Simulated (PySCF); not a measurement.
# quartet [OF2]+ at 6 levels

We compute a comparison of 6 runs (UB3LYP/6-31G*, U-wB97M-V/cc-pVTZ, UB3LYP/cc-pVTZ, UCAM-B3LYP/cc-pVTZ, USVWN5/cc-pVTZ, USCS-MP2/cc-pVTZ) of quartet [OF2]+. The job is set up through a Python script.

The results are computed with PySCF 2.14.0.

2 further runs of the same task are left out: 2 set aside as unsound or not needed. Runs told in other sessions of the task aren't counted.

### Step 1. The molecule

The species is [OF2]+ (3 atoms), meant as a quartet with charge +1. As SMILES of the parent species, `F[O+]F`. The coordinates come from a GFN2-xTB relaxation. That shape belongs to the parent species and isn't relaxed for this state.

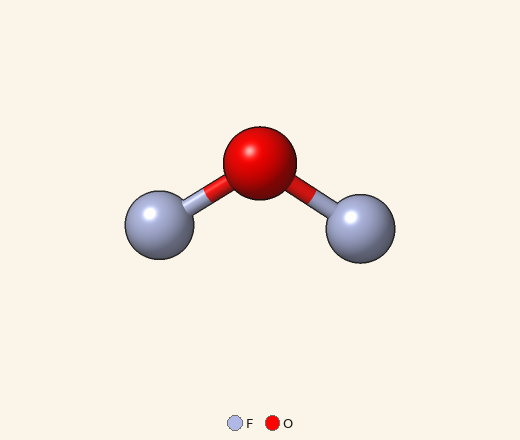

The structure, seen from a chosen angle (fluorine light blue, oxygen red).

### Step 2. A single-point energy at UB3LYP/6-31G(d) (spherical functions) (run 1)

Contents of calc.py:

```python
from pyscf import gto, dft

mol = gto.M(
    atom=[
    ('F', (0.928320, -0.299370, 0.478940)),
    ('O', (0.000600, 0.484920, 0.053430)),
    ('F', (-0.928920, -0.185540, -0.532380)),
],
    basis='6-31g*',
    max_memory=1860,
    charge=1,
    verbose=3,
    spin=3,
)

calc0 = dft.UKS(mol)
calc0.xc = 'b3lyp'
calc0.conv_tol = 1e-10
calc0.grids.level = 5
calc0.kernel()
if not calc0.converged:
    calc0 = calc0.newton().run(calc0.mo_coeff, calc0.mo_occ)

etot = calc0.e_tot
print('E(%s) = %.9f' % ('B3LYP', etot))
```

Run with:

```sh
$ OMP_NUM_THREADS=1 python calc.py
```

The log of the run:

```text
WARN: HOMO -0.0345771089758609 >= LUMO -0.44542082322137

WARN: HOMO -0.620950387041352 >= LUMO -0.742429334922279

WARN: HOMO -0.563594670167004 >= LUMO -0.724500349336235

WARN: HOMO -0.530083629035512 >= LUMO -0.688091709873752

WARN: HOMO -0.537536912914414 >= LUMO -0.688910203176533

WARN: HOMO -0.537757293887026 >= LUMO -0.688765638083515

WARN: HOMO -0.53785162826268 >= LUMO -0.688053590706659

WARN: HOMO -0.537917502600428 >= LUMO -0.688004719755176

WARN: HOMO -0.537906302640087 >= LUMO -0.687973709312096

WARN: HOMO -0.537900367087308 >= LUMO -0.68797446857379

WARN: HOMO -0.537899700019147 >= LUMO -0.687974807629566

WARN: HOMO -0.53789810687736 >= LUMO -0.687974265750197

WARN: HOMO -0.537904117789651 >= LUMO -0.687977305565586

WARN: HOMO -0.537899271972968 >= LUMO -0.687974663198778

WARN: HOMO -0.537900214457688 >= LUMO -0.687975705134181

WARN: HOMO -0.537900271808555 >= LUMO -0.687975732055478

WARN: HOMO -0.537900208762785 >= LUMO -0.687975564920956

converged SCF energy = -273.905501199514  <S^2> = 3.7635375  2S+1 = 4.006763
E(B3LYP) = -273.905501200
```

It took 8.4 s on 1 thread of Arm Neoverse V2, shared host; peak memory 0.26 GiB.

### Step 3. The energy at U-wB97M-V/cc-pVTZ (run 2)

Contents of job.py:

```python
from pyscf import gto, dft

mol = gto.Mole()
mol.atom = [
    ('F', (0.928320, -0.299370, 0.478940)),
    ('O', (0.000600, 0.484920, 0.053430)),
    ('F', (-0.928920, -0.185540, -0.532380)),
]
mol.max_memory = 1860
mol.basis = 'cc-pvtz'
mol.charge = 1
mol.verbose = 3
mol.spin = 3
mol.build()

mf = dft.UKS(mol)
mf.xc = 'wb97m-v'
mf.nlcgrids.level = 1
mf.grids.level = 5
mf.conv_tol = 1e-10
mf.kernel()
if not mf.converged:
    mf = mf.newton().run(mf.mo_coeff, mf.mo_occ)

etot = mf.e_tot
print('E = %.10f Eh' % etot)
```

Run with:

```sh
$ OMP_NUM_THREADS=1 python job.py
```

The log of the run:

```text
WARN: HOMO -0.00201392688593316 >= LUMO -0.470871155319418

converged SCF energy = -273.947013979533  <S^2> = 3.7663232  2S+1 = 4.0081533
E = -273.9470139795 Eh
```

Wall time 68 s (1 thread of Arm Neoverse V2, shared host); peak memory 0.49 GiB.

Runs 3 to 4 aren't shown in full; the table further down has their settings and results.

### Step 4. A single-point energy at USVWN5/cc-pVTZ (run 5)

Contents of mol.xyz:

```xyz
3
F2O
F      0.928320    -0.299370     0.478940
O      0.000600     0.484920     0.053430
F     -0.928920    -0.185540    -0.532380
```

Contents of run.py:

```python
from pyscf import gto, dft

mol = gto.M(
    atom='mol.xyz',
    max_memory=1860,
    verbose=4,
    spin=3,
    charge=1,
    basis='cc-pvtz',
)

mf = dft.UKS(mol, xc='svwn')
mf.grids.level = 5
mf.conv_tol = 1e-10
mf.kernel()
if not mf.converged:
    mf = mf.newton().run(mf.mo_coeff, mf.mo_occ)

e_final = mf.e_tot
print('E = %.10f Eh' % e_final)
```

Run with:

```sh
$ OMP_NUM_THREADS=1 python run.py
```

The log of the run:

```text
PySCF version 2.14.0

[INPUT] num. atoms = 3
[INPUT] num. electrons = 25
[INPUT] charge = 1
[INPUT] spin (= nelec alpha-beta = 2S) = 3
[INPUT] symmetry False subgroup None
[INPUT] Mole.unit = angstrom
[INPUT] Symbol           X                Y                Z      unit          X                Y                Z       unit  Magmom
[INPUT]  1 F      0.928320000000  -0.299370000000   0.478940000000 AA    1.754270555956  -0.565727309911   0.905065430099 Bohr   0.0
[INPUT]  2 O      0.000600000000   0.484920000000   0.053430000000 AA    0.001133835675   0.916365992324   0.100968066836 Bohr   0.0
[INPUT]  3 F     -0.928920000000  -0.185540000000  -0.532380000000 AA   -1.755404391631  -0.350619785152  -1.006052394196 Bohr   0.0

[... 43 lines left out ...]
[... the frontier-level lines of each cycle are left out ...]
[... 17 lines left out ...]
[... 17 lines left out ...]
[... 17 lines left out ...]
[... 17 lines left out ...]
[... 17 lines left out ...]
[... 1 line left out ...]
cycle= 16 E= -272.26551265686  delta_E= -5.63e-09  |g|= 2.87e-05  |ddm|= 0.000147


cycle= 17 E= -272.26551265721  delta_E= -3.5e-10  |g|= 6.58e-07  |ddm|= 2.97e-05


cycle= 18 E= -272.26551265721  delta_E= -5.68e-14  |g|= 1.49e-07  |ddm|= 7.07e-07


Extra cycle  E= -272.265512657208  delta_E= 2.27e-12  |g|= 2.74e-07  |ddm|= 3.47e-07
converged SCF energy = -272.265512657208  <S^2> = 3.7538908  2S+1 = 4.0019449
E = -272.2655126572 Eh
```

Run time: 14 s. Hardware: 1 thread of Arm Neoverse V2, shared host; peak memory 0.28 GiB.

### Step 5. The energy at USCS-MP2/cc-pVTZ (run 6)

Contents of run.py:

```python
from pyscf import gto, scf, mp

mol = gto.Mole()
mol.atom = '''
F      1.754271    -0.565727     0.905065
O      0.001134     0.916366     0.100968
F     -1.755404    -0.350620    -1.006052
'''
mol.spin = 3
mol.unit = 'bohr'
mol.max_memory = 1860
mol.basis = 'cc-pvtz'
mol.charge = 1
mol.verbose = 4
mol.build()

mf = scf.UHF(mol)
mf.conv_tol = 1e-10
mf.kernel()
if not mf.converged:
    mf = mf.newton().run(mf.mo_coeff, mf.mo_occ)

pt = mp.MP2(mf, frozen=3).run()
e_tot = mf.e_tot + 1.2 * pt.e_corr_os + pt.e_corr_ss / 3
print('E = %.10f Eh' % e_tot)
```

Run with:

```sh
$ OMP_NUM_THREADS=1 python run.py
```

The log of the run:

```text
PySCF version 2.14.0

[INPUT] num. atoms = 3
[INPUT] num. electrons = 25
[INPUT] charge = 1
[INPUT] spin (= nelec alpha-beta = 2S) = 3
[INPUT] symmetry False subgroup None
[INPUT] Mole.unit = bohr
[INPUT] Symbol           X                Y                Z      unit          X                Y                Z       unit  Magmom
[INPUT]  1 F      0.928320234978  -0.299369836002   0.478939772401 AA    1.754271000000  -0.565727000000   0.905065000000 Bohr   0.0
[INPUT]  2 O      0.000600086957   0.484920004062   0.053429964632 AA    0.001134000000   0.916366000000   0.100968000000 Bohr   0.0
[INPUT]  3 F     -0.928919792758  -0.185540113693  -0.532379791400 AA   -1.755404000000  -0.350620000000  -1.006052000000 Bohr   0.0

[... 27 lines left out ...]
WARN: HOMO 0.0398227941284386 >= LUMO -0.530479530673521
[... 78 lines left out ...]
converged SCF energy = -272.852138723415  <S^2> = 3.8850607  2S+1 = 4.0669697
[... 1 line left out ...]
******** <class 'pyscf.mp.ump2.UMP2'> ********
nocc = (np.int64(11), np.int64(8)), nmo = (87, 87)
frozen orbitals 3
E(UMP2) = -273.53096797291  E_corr = -0.678829249494312
E(SCS-UMP2) = -273.501040213768  E_corr = -0.648901490352965
E_corr(same-spin) = -0.191184933507934
E_corr(oppo-spin) = -0.487644315986378
E = -273.5010402138 Eh
```

Run time: 3.3 s. Hardware: 1 thread of Arm Neoverse V2, shared host; peak memory 0.21 GiB.

### Step 6. All runs side by side

```csv
run,level,nlc grid,integration grid,energy (Eh),HOMO energy (eV),⟨S²⟩,wall time
1,UB3LYP/6-31G* (spherical functions),–,5,-273.905501,-14.64,3.764,8.4 s
2,U-wB97M-V/cc-pVTZ,1,5,-273.947014,-17.34,3.766,68 s
3,UB3LYP/cc-pVTZ,–,5,-274.021297,-14.78,3.765,21 s
4,UCAM-B3LYP/cc-pVTZ,–,5,-273.948658,-16.67,3.769,29 s
5,USVWN5/cc-pVTZ,–,5,-272.265513,-12.83,3.754,14 s
6,USCS-MP2/cc-pVTZ,–,–,-273.501040,-21.61,3.885,3.3 s
```

### Step 7. Outcome

| quantity | value |
| --- | --- |
| run 6: total energy | -273.50104 Eh |
| run 6: HOMO energy (Hartree–Fock orbitals) (highest over α and β) | -21.61 eV |
| run 6: LUMO energy (Hartree–Fock orbitals) (lowest over α and β) | -12.41 eV |
| run 6: correlation energy (3 core orbitals frozen) | -648.9 mEh |
| run 6: ⟨S²⟩ of the reference determinant | 3.885 |

In words: Totals of different functionals can't be ranked against each other. Spin contamination of the reference: run 6 ⟨S²⟩ = 3.89. All runs together took 2.4 min, the longest 68 s.
